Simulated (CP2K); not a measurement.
**Pade/SZV-MOLOPT-SR-GTH (core potential) run of BH (SMILES [BH])**

Aim: the vertical singlet–triplet gap of BH at Pade/SZV-MOLOPT-SR-GTH (core potential), from 2 runs. 

The calculation is run with CP2K 2026.2.

1 further run of the same task is left out (it didn't finish).

## (1) The system as given

BH has 2 atoms, charge 0, and is taken as a singlet. SMILES: `[BH]`. Geometry: the measured bond length.

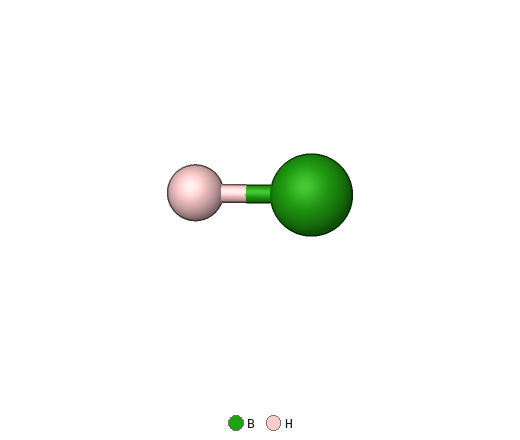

The structure, seen from a chosen angle (boron green, hydrogen pink).

## (2) The energy at Pade/SZV-MOLOPT-SR-GTH (core potential)

Input file run.inp:

```
&global
   project run
   run_type ENERGY
   print_level MEDIUM
&end global

&force_eval
   method QS
   &dft
      basis_set_file_name BASIS_MOLOPT
      potential_file_name GTH_POTENTIALS
      charge 0
      multiplicity 1
      &qs
         method GPW
         eps_default 1.0E-10
      &end qs
      &mgrid
         cutoff 400
         rel_cutoff 50
         ngrids 4
      &end mgrid
      &poisson
         periodic NONE
         poisson_solver WAVELET
      &end poisson
      &scf
         scf_guess ATOMIC
         eps_scf 1.0E-06
         max_scf 40
         &ot ON
            minimizer DIIS
            preconditioner FULL_ALL
         &end ot
         &outer_scf
            eps_scf 1.0E-06
            max_scf 10
         &end outer_scf
      &end scf
      &xc
         &xc_functional PADE
         &end xc_functional
      &end xc
      &print
         &moments
            periodic F
            reference COM
            max_moment 1
         &end moments
         &mo_cubes
            nlumo 3
            nhomo -1
            write_cube F
         &end mo_cubes
         &hirshfeld OFF
         &end hirshfeld
      &end print
   &end dft
   &subsys
      &cell
         abc [angstrom] 11.2 11.2 11.2
         periodic NONE
      &end cell
      &coord
         UNIT bohr
         B      0.0000000     0.0000000     0.0000000
         H      0.0000000     0.0000000     2.3288985
      &end coord
      &topology
         &center_coordinates
         &end center_coordinates
      &end topology
      &kind B
         basis_set SZV-MOLOPT-SR-GTH-q3
         potential GTH-PADE-q3
      &end kind
      &kind H
         basis_set SZV-MOLOPT-SR-GTH-q1
         potential GTH-PADE-q1
      &end kind
   &end subsys
&end force_eval
```

Run with:

```
$ OMP_NUM_THREADS=1 cp2k.psmp run.inp > run.out
```

Standard output:

```text
CP2K| version string:                                       CP2K version 2026.2
[...]
 GLOBAL| Method name                                                        CP2K
[...]
 GLOBAL| Run type                                                         ENERGY
[...]
 DFT| Spin restricted Kohn-Sham (RKS) calculation                            RKS
 DFT| Multiplicity                                                             1
[...]
 DFT| Charge                                                                   0
[...]
 FUNCTIONAL| PADE:
 QS| Method:                                                                 GPW
[...]
 QS| Density cutoff [a.u.]:                                                200.0
[...]
 QS| Relative density cutoff [a.u.]:                                        25.0
[...]
                             - Atoms:                                          2
[...]
                             - Spherical basis functions:                      5
[...]
 Number of electrons:                                                          4
[...]
     1 OT DIIS     0.15E+00    1.5     0.43907071        -2.9769993778 -2.98E+00
[...]
    10 OT DIIS     0.15E+00    1.1     0.00000037        -3.1638643501 -4.88E-12
  *** SCF run converged in    10 steps ***
[...]
  Overlap energy of the core charge distribution:               0.00000140738941
  Self energy of the core charge distribution:                 -7.26131557003988
  Core Hamiltonian energy:                                      2.40420113694903
  Hartree energy:                                               2.96129537527644
  Exchange-correlation energy:                                 -1.26804669964303
  Total energy:                                                -3.16386435006803
[...]
                     Mulliken Population Analysis
 #  Atom  Element  Kind  Atomic population                           Net charge
       1     B        1          3.039239                             -0.039239
       2     H        2          0.960761                              0.039239
 # Total charge                              4.000000                 -0.000000
[...]
  Dipole moment [Debye]
    X=  0.1550281E-06 Y=  0.1661641E-07 Z=  0.1520256E+01  Total=      1.5202557
[...]
 HOMO - LUMO gap [eV] :    1.824619
 ENERGY| Total FORCE_EVAL ( QS ) energy [hartree]             -3.163864350068032
[...]
```

Wall time 13 s (1 thread of Arm Neoverse V1, shared host); peak memory 0.83 GiB.

## (3) The triplet

Input file mol.inp:

```
&global
 project_name mol
 run_type ENERGY
 print_level MEDIUM
&end global
&force_eval
 method QS
 &dft
  basis_set_file_name BASIS_MOLOPT
  potential_file_name GTH_POTENTIALS
  charge 0
  multiplicity 3
  unrestricted_kohn_sham T
  # Quickstep
  &qs
   method GPW
   eps_default 1.0E-10
  &end qs
  # real-space grids
  &mgrid
   cutoff 400
   rel_cutoff 50
   ngrids 4
  &end mgrid
  # cluster boundary conditions
  &poisson
   periodic NONE
   poisson_solver WAVELET
  &end poisson
  # SCF settings
  &scf
   scf_guess ATOMIC
   eps_scf 1.0E-06
   max_scf 40
   &ot ON
    minimizer CG
    preconditioner FULL_SINGLE_INVERSE
    linesearch 3PNT
   &end ot
   &outer_scf
    eps_scf 1.0E-06
    max_scf 10
   &end outer_scf
  &end scf
  # functional
  &xc
   &xc_functional PADE
   &end xc_functional
  &end xc
  &print
   &moments
    periodic F
    reference COM
    max_moment 1
   &end moments
   &mo_cubes
    nlumo 3
    nhomo -1
    write_cube F
   &end mo_cubes
   &hirshfeld OFF
   &end hirshfeld
  &end print
 &end dft
 &subsys
  &cell
   abc [angstrom] 11.2 11.2 11.2
   periodic NONE
  &end cell
  &coord
   B      0.000000     0.000000     0.000000
   H      0.000000     0.000000     1.232400
  &end coord
  &topology
   &center_coordinates
   &end center_coordinates
  &end topology
  &kind B
   basis_set SZV-MOLOPT-SR-GTH-q3
   potential GTH-PADE-q3
  &end kind
  &kind H
   basis_set SZV-MOLOPT-SR-GTH-q1
   potential GTH-PADE-q1
  &end kind
 &end subsys
&end force_eval
```

Run with:

```
$ OMP_NUM_THREADS=1 cp2k.psmp -i mol.inp -o mol.out
```

Standard output:

```text
CP2K| version string:                                       CP2K version 2026.2
[...]
 GLOBAL| Method name                                                        CP2K
[...]
 GLOBAL| Run type                                                         ENERGY
[...]
 DFT| Spin unrestricted (spin-polarized) Kohn-Sham calculation               UKS
 DFT| Multiplicity                                                             3
[...]
 DFT| Charge                                                                   0
[...]
 FUNCTIONAL| PADE:
 QS| Method:                                                                 GPW
[...]
 QS| Density cutoff [a.u.]:                                                200.0
[...]
 QS| Relative density cutoff [a.u.]:                                        25.0
[...]
                             - Atoms:                                          2
[...]
                             - Spherical basis functions:                      5
[...]
 Number of electrons:                                                          3
[...]
     1 OT CG       0.64E-01    1.8     0.13182773        -3.0635035073 -3.06E+00
[...]
    25 OT CG       0.49E+00    1.7     0.00000081        -3.1379912688 -6.44E-12
  *** SCF run converged in    25 steps ***
[...]
  Overlap energy of the core charge distribution:               0.00000140738963
  Self energy of the core charge distribution:                 -7.26131557003988
  Core Hamiltonian energy:                                      2.61362870728349
  Hartree energy:                                               2.83350484619155
  Exchange-correlation energy:                                 -1.32381065960284
  Total energy:                                                -3.13799126877806
[...]
                     Mulliken Population Analysis
 #  Atom  Element  Kind  Atomic population (alpha,beta) Net charge  Spin moment
       1     B        1         2.514945     0.568068    -0.083013     1.946877
       2     H        2         0.485055     0.431932     0.083013     0.053123
 # Total charge and spin        3.000000     1.000000     0.000000     2.000000
[...]
  Dipole moment [Debye]
    X= -0.1327881E-05 Y=  0.1938914E-06 Z=  0.7253553E-01  Total=      0.0725355
[...]
 HOMO - LUMO gap [eV] :    8.047352
 ENERGY| Total FORCE_EVAL ( QS ) energy [hartree]             -3.137991268778061
[...]
```

Wall time 1.8 min (1 thread of Arm Neoverse V1, shared host); peak memory 0.92 GiB.

## (4) What came out

At Pade/SZV-MOLOPT-SR-GTH (core potential):

| quantity | value |
| --- | --- |
| singlet: total energy | -3.16386 Eh |
| singlet: dipole moment | 1.52 D |
| singlet: HOMO energy | -3.25 eV |
| singlet: LUMO energy | -1.42 eV |
| singlet: HOMO–LUMO gap | 1.82 eV |
| triplet: total energy | -3.13799 Eh |
| triplet: dipole moment | 0.07 D |
| triplet: HOMO energy (highest over α and β) | -2.15 eV |
| triplet: LUMO energy (lowest over α and β) | -1.85 eV |
| triplet: ⟨S²⟩ | 2.000 |
| vertical energy of the triplet above the singlet | 0.704 eV |

What this shows: At this shape the triplet lies 0.70 eV (67.9 kJ/mol) above the singlet. In a minimal basis such a difference can be off by several eV, whatever the method.
